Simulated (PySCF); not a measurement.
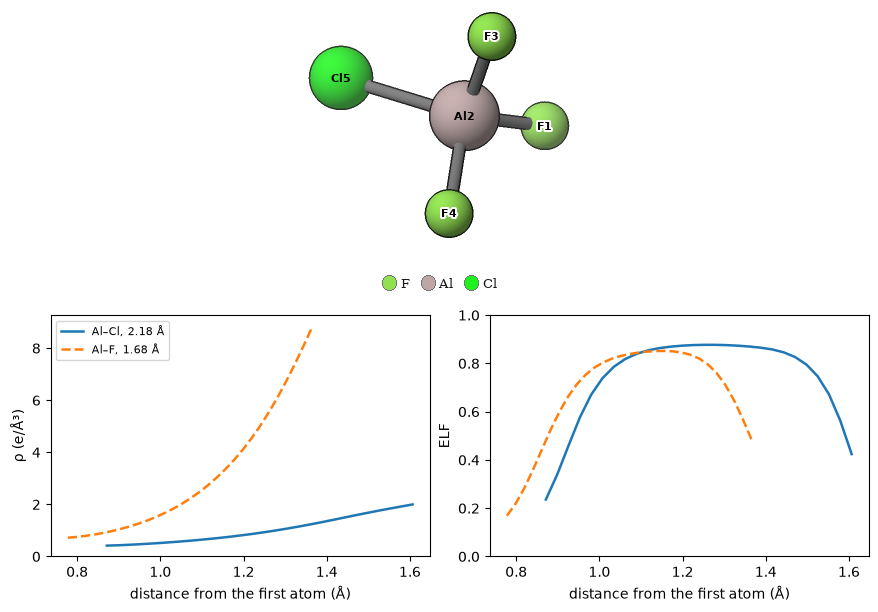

Figure 1: AlClF$_{3}$ (charge −1). Total electron density and electron localisation function along straight lines between neighbouring atoms. The curves leave out the atomic cores. The structure is drawn too.

Geometry: PBE0-D3(BJ)/def2-TZVPD.

These are results of PySCF 2.14.0, wB97M-D3(BJ)/def2-TZVPD, SCF density, gas phase, not measurements.

Input file:

```
{"job": {"kind": "inter", "xc": "wB97M-D3(BJ)", "basis": "def2-TZVPD", "pairs": false}, "charge": -1, "multiplicity": 1, "parts": [{"atoms": "0-3", "charge": 0, "multiplicity": 1}, {"atoms": "4-4", "charge": -1, "multiplicity": 1}]}
F      0.205280     0.232080    -1.572368
Al    -0.512130    -0.028863    -0.074331
F     -0.157459     1.244004     0.966357
F      0.033470    -1.479316     0.578533
Cl    -2.670805    -0.144556    -0.341505
```

Run with:

```sh
OMP_NUM_THREADS=1 python cluster_run.py task.json out
```

What can be read from the curves?

Al–Cl (2.18 Å): the density is about 0.63 e/Å³ at the midpoint; the ELF peaks at about 0.90 in the valence shell of Cl, 0.9 Å from its nucleus, and is about 0.85 at the midpoint.
Al–F (1.68 Å): ρ at the midpoint is about 0.84 e/Å³; the ELF peaks at about 0.85 in the valence shell of F, 0.5 Å from its nucleus, and is about 0.35 at the midpoint.

The PySCF run behind this (5 atoms in its input) took 86 s on one thread of Arm Neoverse N1, with a peak memory of 0.76 GiB. The host was shared with other jobs.
